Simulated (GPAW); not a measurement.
## Cr(111): dipole along the normal against field, fitted and tested on a withheld row

System: Cr(111), 5 Cr in the cell. Cell as run: a = 4.073, b = 4.073, c = 21.326 Å, angles 90.0, 90.0, 60.0°, 5 atoms. From the study “A 5-layer slab of Cr(111) in an electric field”.

Method: GPAW, PAW setups; slab in vacuum; induced dipole against applied field (GPAW 26.7.0). Settings shared by all rows: cutoff 400 eV. The two faces differ by 0.11 eV, the step that the slab's dipole makes (e p/(ε0 A) gives 0.10 eV), so the dipole layer is needed. The lowest atoms were held at bulk positions, which alone makes the faces unlike. The runs had no spin polarisation, so a magnetic state, which thin layers of d-metal atoms can have, wasn't tested. The in-plane lattice was kept as typed, which isn't the functional's own and leaves some strain; spin-orbit coupling and temperature are left out.

The table, with one value held back:

```
field (V/Å)  dipole along the normal (e·Å)
       -0.2                        -0.1044
       -0.1                        -0.0565
      -0.05                        -0.0326
          0                        -0.0081
       0.05                         0.0153
        0.1                         0.0393
        0.2                              ?
        0.3                         0.1354
```

Q: Choose a law, fit it, and give the withheld dipole along the normal (field = 0.2 V/Å).

**Law.** In a weak field the induced dipole is proportional to the field, so the points should lie on a straight line whose intercept is the permanent dipole. In symbols, p = c0 + c1 F, with dipole along the normal in e·Å.

**Fit.** Least squares on 7 rows: the means are 0.0142857 for F and -0.00165714 for the value; the sums about the means are Sxx = 0.153571 and Sxy = 0.0736407. So c1 = Sxy/Sxx = 0.479521 and c0 = -0.00165714 − c1 × 0.0142857 = -0.0085074.

```
field (V/Å)  computed       fit  computed − fit
       -0.2   -0.1044  -0.10441         0.00001
       -0.1   -0.0565  -0.05646        -0.00004
      -0.05   -0.0326  -0.03248        -0.00012
          0   -0.0081  -0.00851         0.00041
       0.05    0.0153   0.01547        -0.00017
        0.1    0.0393   0.03944        -0.00014
        0.3    0.1354   0.13535         0.00005
```

The slope, 0.48 e Å²/V, is the response of the cell; times 14.40 eV Å it is a polarisability volume α of 6.9 Å³. Over the cell's area of 14.37 Å², 4πα/A = 6.04 Å, which in a slab model is d (1 − 1/ε).

**Prediction.** At field = 0.2 V/Å the law predicts 0.08740 e·Å. The computed value is 0.0873 e·Å, 0.00010 below the prediction (0.1 % of it). The row lies between fitted rows, so this is an interpolation. The miss is smaller than the rms residual of the fit, 0.00018.

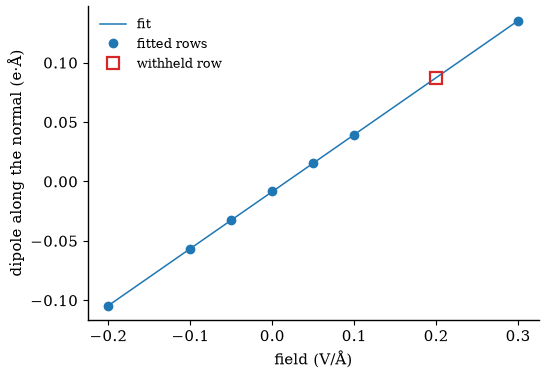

The rows, the fitted law and the withheld row.

Wall times in the study that this comes from, which may hold more runs than are used here (GPAW, whole script, PBE, Cr, 5 atoms, k-mesh 9×9, cutoff 400 eV): 8 runs, 40 s to 3 min each, on 1 thread of Intel Xeon Platinum 8375C at 2.90GHz (Ice Lake), shared host.

[Logs are printed without paths, hosts, clocks, repeated set-up lines and the standing remarks that a program may print on its own settings, such as how far it seeks lower states.]

[Hosts, paths, dates, database ids (printed as entryN), source tags and the programs' standing remarks are cut or masked in the printed files.]
